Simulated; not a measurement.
**Frequency calculation of C2H6AlN**

The run: frequency calculation of C2H6AlN, SMILES CC#[N+][AlH3-]. Method and program: HF/3-21G, RHF.

The geometry was optimised with HF/3-21G. Figures and captions count atoms from 1; the log counts them from 0 in places.

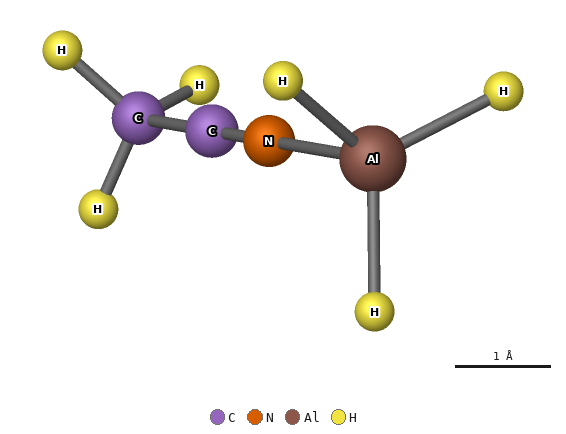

The structure as given in the input (ball-and-stick view, seen at a tilt). Sticks mark near contacts.

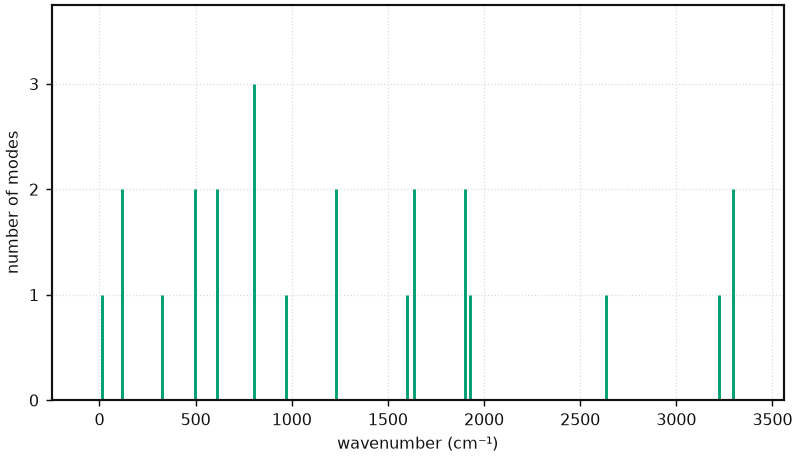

Harmonic vibrational wavenumbers from the force constants; neighbouring modes closer than 15 cm⁻¹ are counted in one stick. 24 modes from 13 to 3296 cm⁻¹, none imaginary.

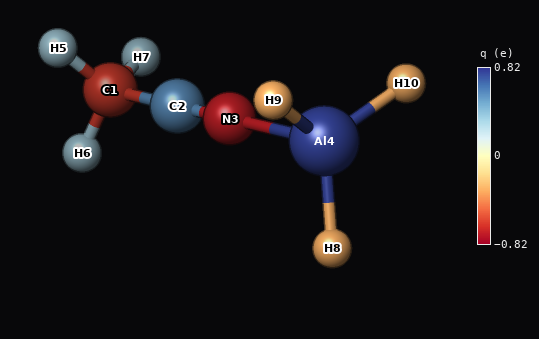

Mulliken charges, as the colour of each atom (ball-and-stick view, seen at a tilt; atoms are numbered from 1 in the order of the input; Mulliken charges depend strongly on the basis). By element: C −0.61 to +0.56, N −0.71, Al +0.78 and H −0.31 to +0.30 e.

The input that produced these results follows, with the program's output.

Input file:
```yaml
crystal:
  periodic: [false, false, false]
  atoms:
    - {symbol: C, position_ang: [-1.011024, 1.561734, -1.230459]}
    - {symbol: C, position_ang: [-0.348339, 0.540865, -0.429542]}
    - {symbol: N, position_ang: [0.167723, -0.253690, 0.194024]}
    - {symbol: Al, position_ang: [1.105228, -1.690935, 1.324666]}
    - {symbol: H, position_ang: [-1.507693, 2.270086, -0.579828]}
    - {symbol: H, position_ang: [-1.743430, 1.098082, -1.878810]}
    - {symbol: H, position_ang: [-0.279361, 2.083478, -1.833965]}
    - {symbol: H, position_ang: [0.548933, -3.023986, 0.602423]}
    - {symbol: H, position_ang: [0.502863, -1.338818, 2.781155]}
    - {symbol: H, position_ang: [2.648000, -1.297915, 1.053335]}
basis:
  gaussian:
    orbitals: 3-21G.json
phonons:
  temperatures:
    t_min: 298.15
    t_max: 298.15
    t_step: 1
hamiltonian:
  xc: hf
```

Run as:
```bash
dft run molecule.yaml --threads 1 --pin off --max-ram 3480MiB --events-out events.jsonl --progress --plain --runs-dir runs
```

The program's output:
```
Functional definition: HF
  name "HF"
  exchange = exact_x
  correlation = 0
703 factors; integrals over basis functions are off by at most 4.2e-4 eV
mean field evaluation 1: about -10161.4872 eV, gradient 2.8e1 eV
mean field evaluation 2: about -10161.6399 eV, gradient 2.9e1 eV
mean field evaluation 4: about -10163.9749 eV, gradient 3.0e0 eV
mean field evaluation 8: about -10164.0197 eV, gradient 9.5e-5 eV
mean field -10164.01971526 eV, -373.5208351158 hartree, gradient 2.6e-5 eV, S^2 0.000000; 0 other end points of the search recorded, 0 dependent functions left out
the calculation of the forces begins
reference -10164.01971526 eV, -373.5208351158 hartree; 19, 19 occupied and 33, 33 virtual orbitals, 703 factors
these checks for a lower state are left out or cut short: stability, starts, cluster_reference, orbital_swaps, neighbouring_geometries, increment
703 factors; integrals over basis functions are off by at most 4.2e-4 eV
mean field evaluation 16: about -10164.0195 eV, gradient 7.0e-3 eV
mean field -10164.01953035 eV, -373.5208283203 hartree, gradient 1.8e-6 eV, S^2 0.000000; 0 other end points of the search recorded, 0 dependent functions left out
[... from here on the field's lines of each further geometry are left out, up to the last ...]
the calculation of the forces begins
reference -10164.01971015 eV, -373.5208349282 hartree; 19, 19 occupied and 33, 33 virtual orbitals, 703 factors
these checks for a lower state are left out or cut short: stability, starts, cluster_reference, orbital_swaps, neighbouring_geometries, increment
703 factors; integrals over basis functions are off by at most 4.2e-4 eV
mean field evaluation 544: about -10163.8240 eV, gradient 1.3e-3 eV
mean field -10164.01970916 eV, -373.5208348914 hartree, gradient 1.7e-6 eV, S^2 0.000000; 0 other end points of the search recorded, 0 dependent functions left out
the calculation of the forces begins
reference -10164.01970916 eV, -373.5208348914 hartree; 19, 19 occupied and 33, 33 virtual orbitals, 703 factors
Total energy: -10164.01971526 eV, -373.5208351158 hartree
Atom 0 at    -1.011024     1.561734    -1.230459 Å, force     0.000097    -0.000546     0.000244 eV/Å
Atom 1 at    -0.348339     0.540865    -0.429542 Å, force     0.000245    -0.000408     0.000363 eV/Å
Atom 2 at     0.167723    -0.253690     0.194024 Å, force    -0.000089     0.001606    -0.000659 eV/Å
Atom 3 at     1.105228    -1.690935     1.324666 Å, force    -0.000106    -0.000187     0.000012 eV/Å
Atom 4 at    -1.507693     2.270086    -0.579828 Å, force    -0.000193    -0.000073     0.000019 eV/Å
Atom 5 at    -1.743430     1.098082    -1.878810 Å, force    -0.000012    -0.000185    -0.000113 eV/Å
Atom 6 at    -0.279361     2.083478    -1.833965 Å, force    -0.000019     0.000066     0.000000 eV/Å
Atom 7 at     0.548933    -3.023986     0.602423 Å, force    -0.000187     0.000204    -0.000101 eV/Å
Atom 8 at     0.502863    -1.338818     2.781155 Å, force     0.000133    -0.000090     0.000037 eV/Å
Atom 9 at     2.648000    -1.297915     1.053335 Å, force     0.000133    -0.000387     0.000197 eV/Å
Dipole moment:    -0.848973     1.304425    -1.024882 e Å
Vibrations: 13.31 118.35 118.37 324.49 498.05 498.16 609.80 609.90 802.37 802.37 806.36 968.66 1229.13 1229.16 1596.83 1635.66 1635.67 1902.78 1902.86 1928.94 2633.97 3220.49 3296.26 3296.31 cm⁻¹, zero-point energy 1.963802 eV
```

Summary:

- outcome: converged
- total energy: −373.520835 hartree
- basis functions: 52
- largest force: 0.002 eV/Å
- zero-point energy: 0.072168 hartree
- dipole moment: 8.95 D
- wavenumbers, lowest and highest: 13 and 3296 cm⁻¹
- hardware: 1 thread of Arm Neoverse V2, 112 GiB of memory available, shared host
- wall time: 26 s
- peak memory: 0.1 GiB
